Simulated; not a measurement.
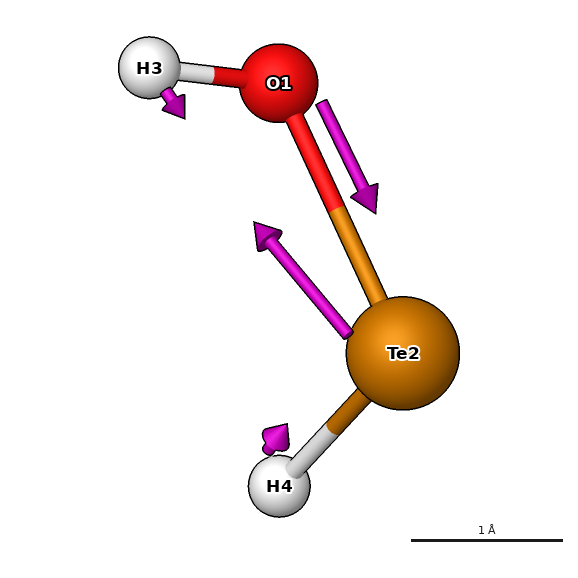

Arrows show the forces on the atoms, 0.8 Å of arrow for 1 eV/Å; forces under a tenth of the largest aren't drawn. Level of theory: ωB97M-V/def2-TZVPP.

On which atom is the force largest, and how large is it?

Answer. On Te2: 1.31 eV/Å.

Which bond do the forces act along most?

Answer. O1–Te2, now 2.030 Å: the forces pull its atoms together, so a first step downhill shortens it.

List the force components in the frame of the picture (x right, y up, z towards the viewer), in eV/Å.

```
atom     Fx     Fy     Fz
  O1   0.46  −0.94   0.15
 Te2  −0.79   0.95  −0.44
  H3   0.17  −0.24   0.06
  H4   0.17   0.23   0.23
```

Timing: the wB97M-V/def2-TZVPP run behind this (4 atoms in its input) took 1.6 s of wall time on 4 threads (processor not recorded). The program was a development build.
